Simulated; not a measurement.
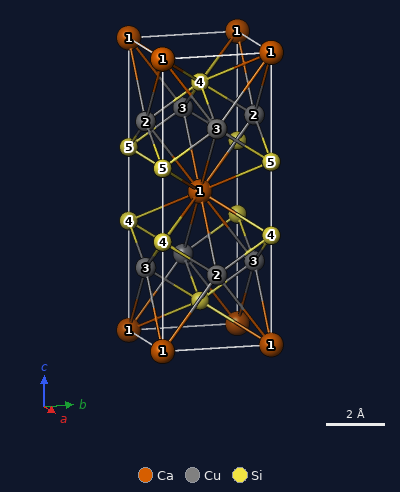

The structure as given in the input (ball-and-stick view of the cell 2 times as large as that of the calculation, set on its symmetry axes, seen slightly off an axis; atoms are numbered from 1 in the order of the input). An atom can appear more than once, as a periodic image.

CaCu$_{2}$Si$_{2}$: single-point calculation

System: CaCu$_{2}$Si$_{2}$ (I4/mmm, 5 atoms in the cell).
Method: DFT PBE, scalar-relativistic, plane waves, PAW, no spin polarisation.

Figures and captions count atoms from 1; the log counts them from 0 in places.

### The input
```yaml
crystal:
  lattice:
    - [-1.9823917434, 1.9823917434, 5.1915110509]
    - [1.9823917434, -1.9823917434, 5.1915110509]
    - [1.9823917434, 1.9823917434, -5.1915110509]
  atoms:
    - { symbol: Ca, position: [0.0, 0.0, 0.0] }
    - { symbol: Cu, position: [0.75, 0.25, 0.5] }
    - { symbol: Cu, position: [0.25, 0.75, 0.5] }
    - { symbol: Si, position: [0.374, 0.374, 0.0] }
    - { symbol: Si, position: [0.626, 0.626, 0.0] }
basis:
  ecutwfc: 420
  ecutrho_ratio: 4
kpoints:
  mp_grid: { grid: [10, 10, 10] }
hamiltonian:
  xc: pbe
scf:
  occupations: { method: gaussian, width: 0.05 }
output:
  forces: true
  stress: true
  eigenvalues: true
```

Machine: 8 threads of Arm Neoverse V2, 112 GiB of memory available, shared host.

Run as:
```bash
dft run input.yaml --threads 8 --pin off --max-ram 15360MiB --backend cpu --events-out ev --progress --plain --runs-dir out
```

### Output
```
basis.fft_grid_basis auto: the FFT boxes are laid along the combinations [[1, 0, 1], [0, 1, 1], [0, 0, 1]] of the cell's own vectors, 3.965, 3.965 and 5.900 Å long. The dense box has 27×27×40 points. Along the cell's own vectors, as sized, it would have 40×40×40, 2.19 times as many. Of the 16 symmetry operations that the crystal satisfies within crystal.symmetry.tolerance (time reversal apart; of a slab, those that keep its plane) the dense box along the cell's own vectors carries 16, and the one as laid loses 12 of those. basis.fft_grid_basis: typed keeps the cell's own vectors: state it where this run's energies or levels are differenced outside the engine with another run's, or held beside a run that keeps those vectors.
Engine: dft, aarch64-unknown-linux-gnu
Pseudopotentials: kind: paw
Pseudopotential: Ca, paw, valence charge 10, recommended cutoff 420 eV (normal), Ca.paw
Pseudopotential: Cu, paw, valence charge 19, recommended cutoff 420 eV (normal), Cu.paw
Pseudopotential: Si, paw, valence charge 4, recommended cutoff 420 eV (normal), Si.paw
Functional definition: PBE
  parameter kappa = 0.804
  parameter beta = 0.06672455060314922
  exchange = pbe_x(kappa = kappa, mu = beta*pi^2/3)
  correlation = pbe_c(beta = beta)
Crystal: 5 atoms, lattice volume = 81.608 Å³
Basis set: ecut = 420 eV, 1597 PW (Γ), FFT grids on a1+a3, a2+a3, a3, exchange–correlation on 54×54×80 points (8 copies of the dense FFT grid, shifted against one another)
Bands: 34, of which v1, the nominal top of the filled ones, is band 28 counted from 1 (27 counted from 0)
Symmetry: 16 space group operations
Space group: I4/mmm (ITA 139), of the structure as read, at distance tolerance 4.3e-5 Å
k-points: 102 of 1000
Non-local potential: Ca, projectors of the file, l = 0: 3, l = 1: 2, l = 2: 2
Non-local potential: Cu, projectors of the file, l = 0: 3, l = 1: 2, l = 2: 3, l = 3: 1
Non-local potential: Si, projectors of the file, l = 0: 2, l = 1: 2, l = 2: 2
PAW form: soft (Blöchl's): semilocal exchange-correlation on the pseudo side does not see the compensation charge
PAW one-centre angular grid: Ca, 110 points (default); XC on 64 Gauss nodes
PAW one-centre angular grid: Cu, 590 points (default); XC on 64 Gauss nodes
PAW one-centre angular grid: Si, 110 points (default); XC on 64 Gauss nodes
Initial density: superposition of atomic densities (neutral atoms: chi_scale 0, normalization atom), corrected by the library's trained network
Initial wavefunctions: pseudopotential atomic-orbital guess
Functional: x = pbe(κ = 0.804, μ = 0.2195149727645171), c = pbe(β = 0.06672455060314922)
SCF iter   1: F=—  HF=-16340.686175 eV  |F-HF|=—  |Δ(HF+E_count)|=         —  Δρ=1.91e-3  dr2=6.48e-3  ethr=1.77e-3  ⟨swp⟩=7.5  Hψ=16113  notcnv=0  defer=15
preconditioner: auto → Kerker (q_TF=auto, 2.562 Å⁻¹)  [metal: Δε(μ)=0.009 eV  Ē_g=9.909 eV  σ=0.050 eV  W_gap=0.10  n_scr=32 (ndim 8)  ℏωp=25.3 eV  f_vac=0.000  D(μ)=2.19/eV (n_scr^D=10)]
SCF iter   2: F=—  HF=-16340.686279 eV  |F-HF|=—  |Δ(HF+E_count)|=   1.05e-4  Δρ=9.57e-4  dr2=9.75e-4  ethr=1.16e-5  ⟨swp⟩=2.0  Hψ=5807  notcnv=0  defer=47
SCF iter   3: F=—  HF=-16340.686140 eV  |F-HF|=—  |Δ(HF+E_count)|=   1.39e-4  Δρ=5.57e-4  dr2=5.86e-4  ethr=1.74e-6  ⟨swp⟩=2.0  Hψ=4704  notcnv=0  defer=47
SCF iter   4: F=—  HF=-16340.686048 eV  |F-HF|=—  |Δ(HF+E_count)|=   9.24e-5  Δρ=1.96e-4  dr2=8.81e-5  ethr=1.05e-6  ⟨swp⟩=2.0  Hψ=3556  notcnv=0  defer=47
SCF iter   5: F=—  HF=-16340.686024 eV  |F-HF|=—  |Δ(HF+E_count)|=   2.40e-5  Δρ=7.87e-5  dr2=3.31e-6  ethr=1.57e-7  ⟨swp⟩=2.0  Hψ=4600  notcnv=0  defer=47
SCF iter   6: F=—  HF=-16340.686025 eV  |F-HF|=—  |Δ(HF+E_count)|=   1.07e-6  Δρ=1.72e-5  dr2=2.33e-7  ethr=5.90e-9  ⟨swp⟩=2.3  Hψ=5339  notcnv=0  defer=47
SCF iter   7: F=-16340.686025 eV  HF=-16340.686025 eV  |F-HF|=2.27e-8  |Δ(HF+E_count)|=   2.13e-8  Δρ=6.25e-6  dr2=3.62e-8  ethr=1.79e-10  ⟨swp⟩=8.4  Hψ=14561  notcnv=0
SCF 1 converged in 7 iterations: F = -16340.686025 eV  dr2 = 3.62e-8
  greatest PAW one-centre occupation: 1.000 electrons in one spin orbital (limit 2), on the Cu atom at site 2 (counted from 0), in its partial waves of l = 0
SCF converged after 7 iterations
Free energy (F): -16340.686025 eV
Harris-Foulkes:  -16340.686025 eV  (|F-HF|=2.27e-8)
Internal energy: -16340.683348 eV  (E = F + TS)
E sigma→0 (E₀):  -16340.684687 eV
Entropy (-TS):   -0.002677 eV (-0.535 meV/atom)
Fermi energy:    10.952600 eV
--- Per-component energies (eV) ---
  E_band       = -1019.830523
  E_kinetic    = 960.551899
  E_local      = -12267.421196  (includes V_loc(G=0)·N_el)
  E_nonlocal   = 886.208538
  E_hartree    = 5430.454542
  E_xc         = -429.718576
  E_vxc        = -499.894229  (∫ρ·V_xc dr)
  E_paw        = -5202.382683  (= ΣΔE_a)
  E_vpaw       = -960.164294  (= ΣTr[D̂ρ^β])
  E_aug_tail   = 0.000585  (compensation charges beyond the density's cutoff)
  E_ewald      = -5718.376457
  E_smearing   = -0.002677  (= −TS)
  E_closure    = -0.000000  (closes the sum)
  Σ components = -16340.686025   (vs F -16340.686025, Δ=0.00e0)
--- Forces (eV/Å), atoms counted from 1 ---
  atom   1  Ca    -0.00000000     0.00000000     0.00000000
  atom   2  Cu     0.00000000     0.00000000     0.00000000
  atom   3  Cu    -0.00000000     0.00000000    -0.00000000
  atom   4  Si     0.00000000     0.00000000     1.00363749
  atom   5  Si    -0.00000000    -0.00000000    -1.00363749
  max |Σ_I F_I| component: 2.78e-17 eV/Å
--- Stress (GPa, compression-positive) ---
        4.064462      -0.000000      -0.000000
       -0.000000       4.064462      -0.000000
        0.000000      -0.000000      -4.426135
  P = ⅓ Tr σ = 1.2343 GPa (12.343 kbar)
--- Band table (eV; the first three rows and the last of 102) ---
  k-point 0: bands = ["-102.3072", "-102.3049", "-59.6845", "-59.6815", "-59.6647", "-59.6647", "-59.6479", "-59.6479", "-29.3521", "-10.4223", "-10.3871", "-10.3871", "0.2978", "3.9737", "5.4029", "6.7131", "6.7131", "6.8129", "7.2146", "7.5975", "7.5975", "7.7556", "8.0236", "8.1748", "8.4599", "9.7894", "9.7894", "11.8081", "12.3809", "12.3809", "13.7469", "14.6157", "15.0981", "15.4957"]
  k-point 1: bands = ["-102.3070", "-102.3050", "-59.6844", "-59.6816", "-59.6649", "-59.6630", "-59.6496", "-59.6477", "-29.3512", "-10.4201", "-10.3964", "-10.3942", "0.4697", "3.9640", "5.5331", "6.5974", "6.7633", "6.8860", "7.1464", "7.5278", "7.7302", "7.7778", "7.9718", "8.1635", "8.1986", "9.5243", "9.5918", "10.9886", "11.6731", "13.4147", "14.6247", "14.6324", "15.2396", "15.8757"]
  k-point 2: bands = ["-102.3068", "-102.3053", "-59.6840", "-59.6820", "-59.6653", "-59.6584", "-59.6542", "-59.6474", "-29.3489", "-10.4186", "-10.4146", "-10.4128", "0.9517", "3.9513", "5.7875", "6.4363", "6.9058", "7.0191", "7.0452", "7.0942", "7.6663", "7.8459", "7.8485", "8.0761", "8.1184", "9.1408", "9.2757", "10.1513", "10.7816", "14.7723", "14.8603", "15.2124", "15.8116", "15.9954"]
  k-point 101: bands = ["-102.3072", "-102.3049", "-59.6845", "-59.6815", "-59.6647", "-59.6647", "-59.6479", "-59.6479", "-29.3520", "-10.4297", "-10.3871", "-10.3871", "1.2473", "1.9165", "5.9723", "6.7372", "6.7372", "6.8197", "7.0368", "7.5415", "7.5415", "7.6188", "8.0252", "8.4599", "9.6230", "9.6230", "10.9436", "11.6614", "13.2401", "13.5511", "13.5511", "13.6176", "15.0657", "16.0146"]
```

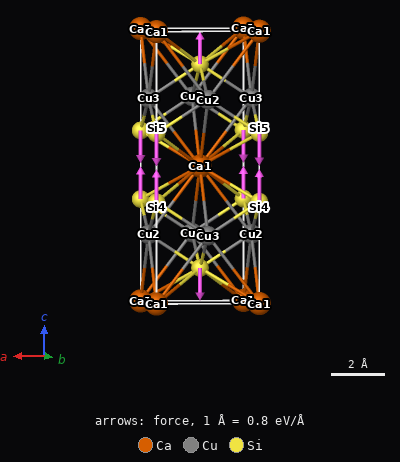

Forces on the atoms as pink arrows (ball-and-stick view of the cell 2 times as large as that of the calculation, set on its symmetry axes, seen at an oblique angle; atoms are numbered from 1 in the order of the input). The largest act on Si4, Si5 (1.00 eV/Å). The geometry is not a stationary point of this energy.

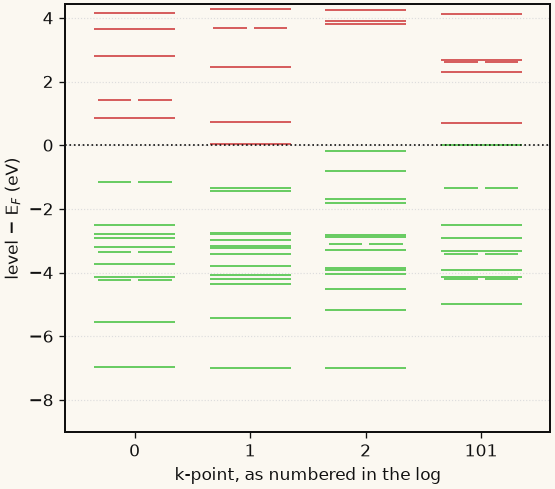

Kohn–Sham levels near the Fermi level (dotted) at the few k-points that the log prints; levels within 0.02 eV of each other stand side by side. The system is metallic on the full mesh.

### Summary

```tsv
quantity	value
outcome	converged
space group (tolerance 0.01 Å)	I4/mmm (139)
electrons treated	56
free energy	−16340.6860 eV
Fermi energy	10.953 eV
gap on the k-point mesh	none (metallic)
pressure	1.23 GPa
largest force (length of the vector)	1.004 eV/Å
wall time	2 s (CPU time 13 s)
peak memory	0.58 GiB
```
